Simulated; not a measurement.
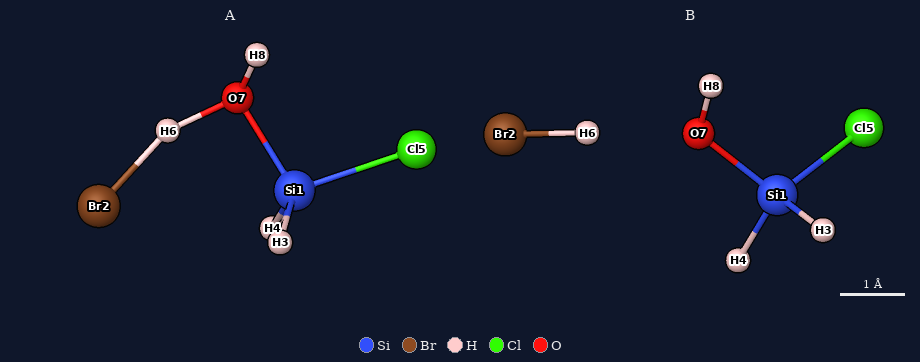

Two geometries of SiH4OBrCl (started from a transition state, displaced along its imaginary mode), drawn at one scale. One is the start of a relaxation, the other its converged end. The picture is a ball-and-stick view, seen at a tilt.

Method: RKS PBE0-D4/def2-TZVP. Set-up: force threshold 0.005 eV/Å; at most 200 steps.

Which geometry has the lower energy?

Structure B is the relaxed one. The largest move after the best rigid fit is that of Br2, 1.73 Å. By element the largest moves are Br 1.73 Å, H 1.33 Å, Cl 0.95 Å, O 0.79 Å, Si 0.43 Å. Among the contacts that change: Si1–Br2 3.110 → 4.494 Å, H6–O7 1.218 → 1.933 Å, Br2–O7 2.778 → 3.368 Å, Br2–H6 1.613 → 1.435 Å. Bonds break: H6–O7 (1.22 → 1.93 Å). Bond angles that change, for instance: Cl5–Si1–O7 102.9° → 110.8°, H3–Si1–H4 117.6° → 113.5°, H3–Si1–O7 108.4° → 111.0°. Over 35 accepted moves (38 points after the start) the energy falls by 12.2 kcal/mol. Largest force component: 1 eV/Å at the start, 0.0032 eV/Å at the end. The line search rejected the trial steps at points 19, 20, 31 of the run, counted from 0.

Time and hardware: the PBE0-D4/def2-TZVP run behind this (8 atoms in its input) needed 1.8 min on 4 threads of Intel Xeon at 2.7 GHz. Launch command: `dft run in.yaml --threads 4 --pin off --events-out ev --progress --plain --max-ram 9574MiB`. The host was shared with other jobs. The program was a development build.
